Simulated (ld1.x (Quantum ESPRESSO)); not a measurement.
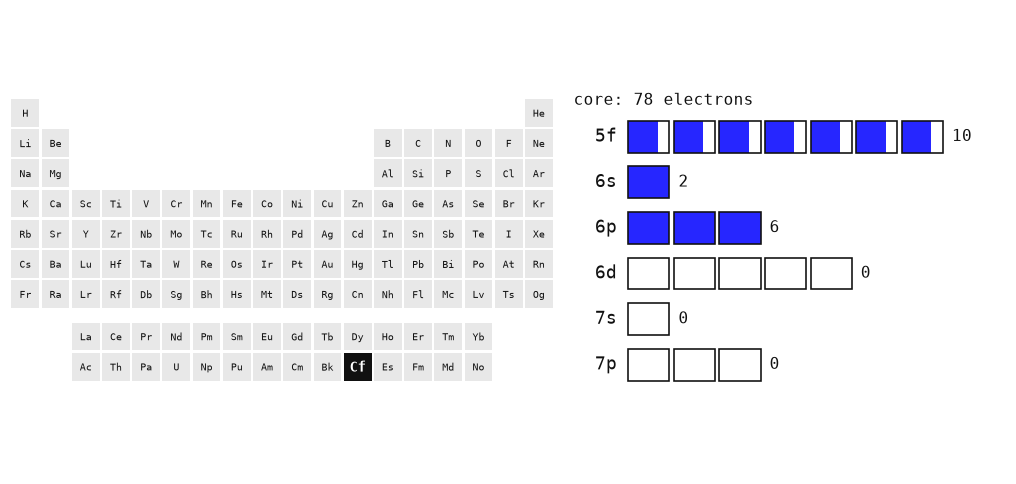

*Left, the place of californium in the periodic table; right, the valence shells of the reference configuration: a box for each of the 2l + 1 orbitals, shaded by the share of the shell that is filled, with the electron count at the right. The shells are those of the unaltered input.*

Run report: Cf, pseudopotential generation

- system: californium (Cf, Z = 98), core [Xe] 4f14 5d10, reference valence 5f10 6s2 6p6 6d0 7s0 7p0 (an ion of charge +2), valence charge 20. (This line and the method describe the unaltered input from which the odd one was made.)
- method: PAW potential, LDA (PZ), fully relativistic, made with ld1.x (Quantum ESPRESSO) 7.5

What the run reported:

```tsv
quantity	value
outcome	refused by the program
hardware	1 CPU thread, shared host
```

What went wrong:

This input holds a deliberate fault: angular momentum of 5F typed wrongly. The generator stopped with the message “read_psconfig: ps-label wrong?”.

Input:
```
 &input
   title='Cf', zed=98., rel=2, dft='PZ', iswitch=3,
   config='[Rn] 5f10 6d0 7s0 7p0', rel_dist='average',
   nld=7, rlderiv=3.05, eminld=-7.0, emaxld=5.0, deld=0.02
 /
 &inputp
   pseudotype=3, lpaw=.true., tm=.true., lloc=-1, rcloc=1.85,
   nlcc=.true., new_core_ps=.true.,
   which_augfun='PSQ', rmatch_augfun_nc=.true.,
   file_pseudopw='Cf.UPF', file_wfcaegen='ae.wfc', file_wfcncgen='nc.wfc', file_beta='beta', file_chi='chi', file_wfcusgen='us.wfc'
 /
8
6S  1  0   2.00   0.00  1.65  1.95  0.0
7S  2  0   0.00   0.00  1.65  1.95  0.0
6P  2  1   6.00   0.00  2.55  2.75  0.0
7P  3  1   0.00   0.00  2.55  2.75  0.0
6D  3  2   0.00   0.00  2.05  2.80  0.0
6D  3  2   0.00   0.30  2.05  2.80  0.0
5F  4  3  10.00   0.00  0.85  1.00  0.0
5F  4  0   0.00  -0.70  0.85  1.00  0.0
 &test
   configts(1)='5f10 6s2 6p6 6d0 7s0 7p0'
 /
```

Command:
```bash
ld1.x < Cf.in > Cf.out
```

Log:
```
     Program LD1 v.7.5

 %%%%%%%%%%%%%%%%%%%%%%%%%%%%%%%%%%%%%%%%%%%%%%%%%%%%%%%%%%%%%%%%%%%%%%%%%%%%%%
     Error in routine read_psconfig (8):
     ps-label wrong?
 %%%%%%%%%%%%%%%%%%%%%%%%%%%%%%%%%%%%%%%%%%%%%%%%%%%%%%%%%%%%%%%%%%%%%%%%%%%%%%

     stopping ...
```

Cost: the run behind this lasted 0.02 s of wall time on one thread (processor not recorded).
